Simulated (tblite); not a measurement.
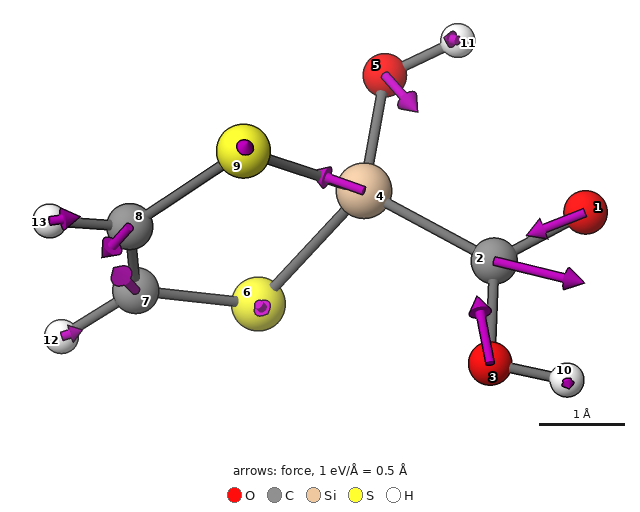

Starting geometry of C3H4O3S2Si with the computed forces as purple arrows. A ball-and-stick model, seen at a tilt.

Level of theory: GFN2-xTB geometry optimisation, gas phase in tblite 0.8.0. 

Question: What follows when this structure is relaxed?

Answer: It isn't relaxed: the largest force vector, on C2, is 2.32 eV/Å. The final displacements have little in common with the starting forces (cosine between the two patterns 0.28). The energy falls by 26.2 kJ/mol in 64 geometry steps. The largest move after the best rigid fit is that of H11, 0.21 Å. Largest moves by element: H 0.21 Å, O 0.19 Å, S 0.14 Å, Si 0.12 Å, C 0.08 Å. Some distances before and after: C2–O3 1.369 → 1.323 Å, Si4–O5 1.650 → 1.617 Å, C2–Si4 1.887 → 1.915 Å, O1–C2 1.230 → 1.207 Å. Among the angles between lasting bonds that change: C2–Si4–O5 116.2° → 105.6°, Si4–O5–H11 114.3° → 122.2°, C2–O3–H10 105.9° → 111.5°. Cost: 0.95 s on 1 thread of Arm Neoverse N1, with other jobs on the host.
